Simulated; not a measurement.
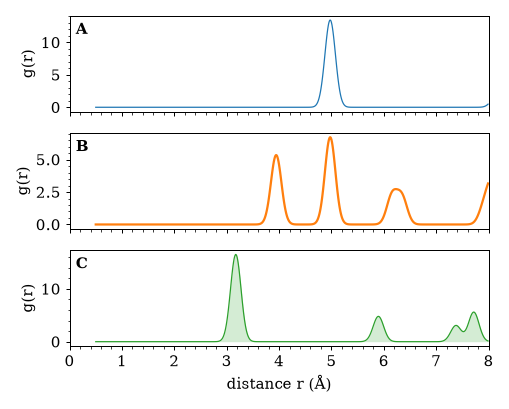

Calculated partial radial distribution functions of RaCl2, each distance broadened by a Gaussian of σ = 0.10 Å. Structure used: coordinates from a relaxation at fixed volume with the program, DFT r2SCAN, scalar-relativistic, plane waves, PAW; the starting structure was generated, so it need not be a known form of this composition.

```
Ra Cl
1.0
     4.97703    0.00000    0.00000
    -2.48851    4.31023    0.00000
     0.00000    0.00000    8.15457
Ra Cl
1 2
Direct
  0.00000 0.00000 0.00000
  0.33333 0.66667 0.16620
  0.66667 0.33333 0.83380
```

Assign each lettered curve to its atom pair.

panel A is Ra–Ra (first distance 4.98 Å); panel B is Cl–Cl (first distance 3.95 Å); panel C is Ra–Cl (first distance 3.18 Å).

Tabulate the first and second shells, merging distances less than 0.12 Å apart and averaging over sites.

| pair | first shell (Å) | neighbours in it | second shell (Å) | neighbours in the second |
| --- | --- | --- | --- | --- |
| Ra–Ra | 4.98 | 6 Ra per Ra | beyond the range | – |
| Cl–Cl | 3.95 | 3 Cl per Cl | 4.98 | 6 |
| Ra–Cl | 3.18 | 6 Cl per Ra | 5.90 | 6 |

Cost: the r2SCAN fixed-volume relaxation behind this (3 atoms in its input) took 30 s of wall time on 4 threads of AMD EPYC 7571. The command was `dft run input.yaml --threads 4 --pin off --max-ram 8192MiB --backend cpu --events-out ev --progress --plain --runs-dir out`. The host was shared, so the time is rough. The program was a development build.
